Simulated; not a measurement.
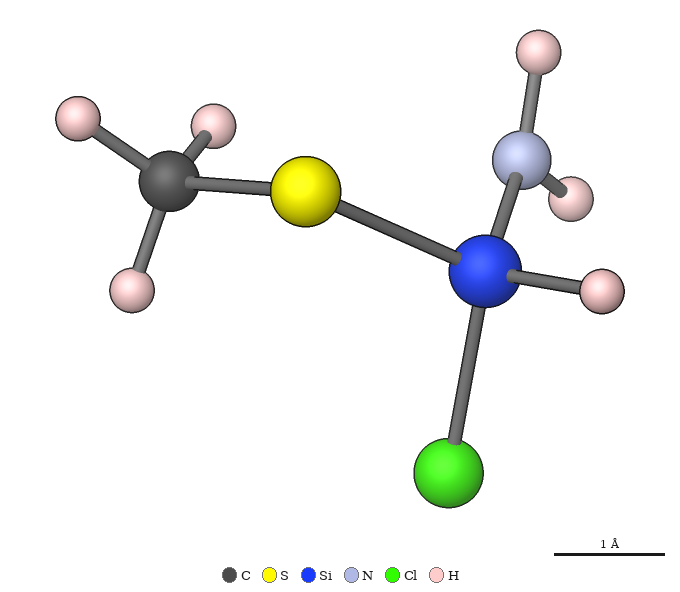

Ball-and-stick drawing of a structure. Every bond is drawn as one stick, whatever its order.

Describe the molecule.

It has 11 atoms: 1 carbon, 6 hydrogen, 1 chlorine, 1 nitrogen, 1 sulfur and 1 silicon (CH₆ClNSSi). SMILES: `CS[Si@H](N)Cl`. It has no ring. Among its groups: Si–H bond, Si–N bond. The point group is C1. Coordination, clear cases only: 1 C tetrahedral; 1 S bent; 1 Si tetrahedral.

The parts below concern this one geometry. Atoms keep their numbers from picture to picture. The geometry was computed by an optimisation with PBE0-D4/def2-TZVP.

**Geometry**

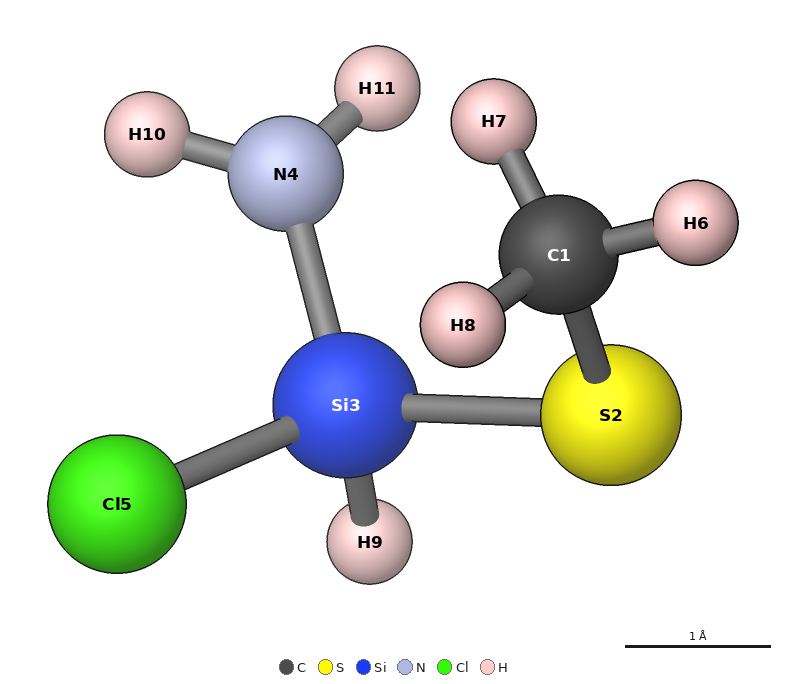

The atoms are numbered.

Estimate the angles S2–C1–H6, S2–C1–H7, S2–C1–H8, C1–S2–Si3, S2–Si3–N4, S2–Si3–Cl5, S2–Si3–H9, N4–Si3–Cl5, N4–Si3–H9, Cl5–Si3–H9, Si3–N4–H10, Si3–N4–H11.

| angle | degrees |
| --- | --- |
| S2–C1–H6 | 106.8 |
| S2–C1–H7 | 110.7 |
| S2–C1–H8 | 110.3 |
| C1–S2–Si3 | 100.1 |
| S2–Si3–N4 | 110.5 |
| S2–Si3–Cl5 | 113.5 |
| S2–Si3–H9 | 104.5 |
| N4–Si3–Cl5 | 104.2 |
| N4–Si3–H9 | 117.6 |
| Cl5–Si3–H9 | 106.8 |
| Si3–N4–H10 | 120.9 |
| Si3–N4–H11 | 120.8 |

**Dipole moment**

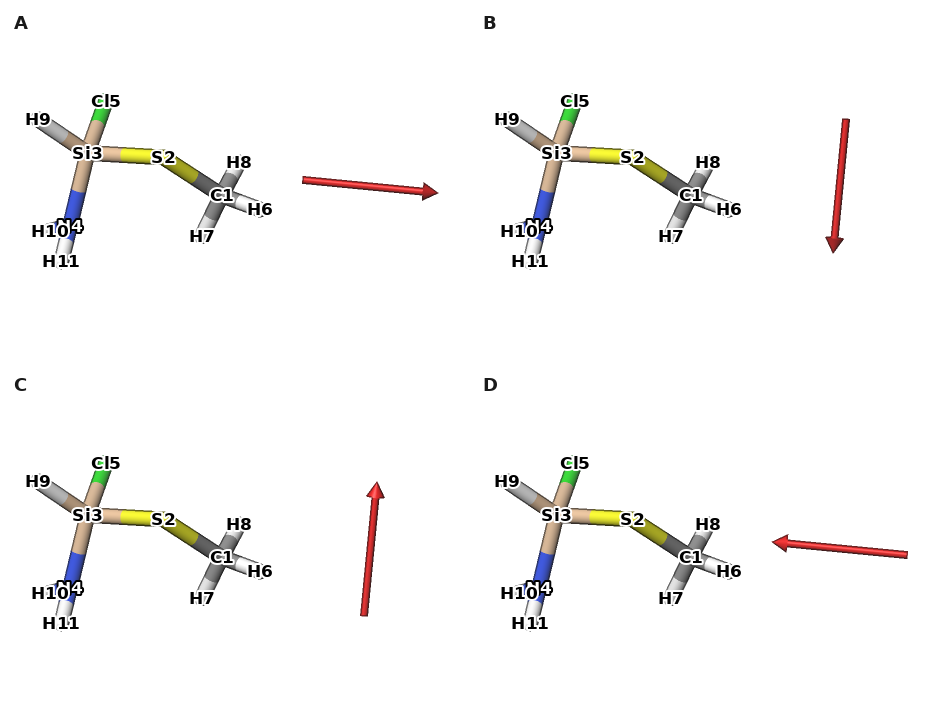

The same molecule four times, each with an arrow. Level of theory: RKS PBE0-D4/def2-TZVP.

Question: Which arrow points along the dipole moment, from the negative to the positive end?

Answer: B. The dipole moment is 2.51 D; it points from the side of Cl5 to the side of H11 (the outermost atoms at the two ends).

**Electronic properties**

Method: RKS BLYP-D4/def2-TZVPP.

What does the calculation give?

- HOMO energy (Kohn–Sham orbital): −5.76 eV
- LUMO energy (Kohn–Sham orbital): −0.59 eV
- HOMO–LUMO gap: 5.17 eV
- dispersion correction: −66.1 kJ/mol

**Vibrations**

Harmonic vibrations computed with RKS PBE0-D4/def2-TZVP at a stationary point of the same level.

Question: List the wavenumbers.

Answer: 27 modes: 69, 91, 141, 170, 205, 311, 313, 346, 485, 559, 724, 753, 808, 866, 889, 977, 989, 1346, 1465, 1478, 1566, 2232, 3072, 3167, 3171, 3609, 3711 cm⁻¹.

Wall-clock times with 11 atoms in the input: BLYP-D4/def2-TZVPP single point, 2 s; PBE0-D4/def2-TZVP relaxation, 42 s; PBE0-D4/def2-TZVP vibrational analysis, 2.6 min. They ran on 4 threads of Arm Neoverse V2. Launch command: `dft run in.yaml --threads 4 --pin off --events-out ev --progress --plain --max-ram 10444MiB`. The times give a sense of scale, and aren't a controlled comparison. The hosts were shared, and the program was a development build.
